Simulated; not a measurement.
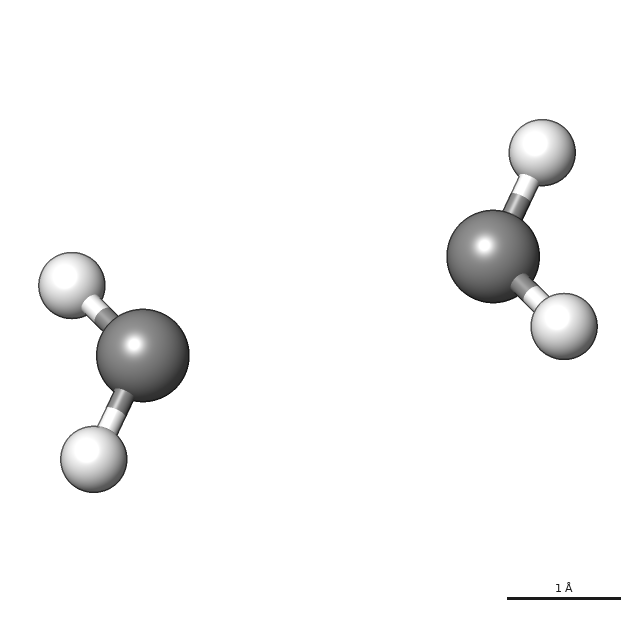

Source: calculation with the program.

The picture shows a molecular structure as a ball-and-stick model. Every bond is drawn as one stick, whatever its order. Colours: carbon grey, hydrogen white.

Geometry: a fixed input geometry, not necessarily a minimum.

**Give the formula.**

C2H4, 6 atoms: 2 carbon and 4 hydrogen. Judged by distances it falls into 2 fragments: CH2, CH2.

**Count the bonded pairs by element.**

4 C–H. Sticks follow a distance rule.
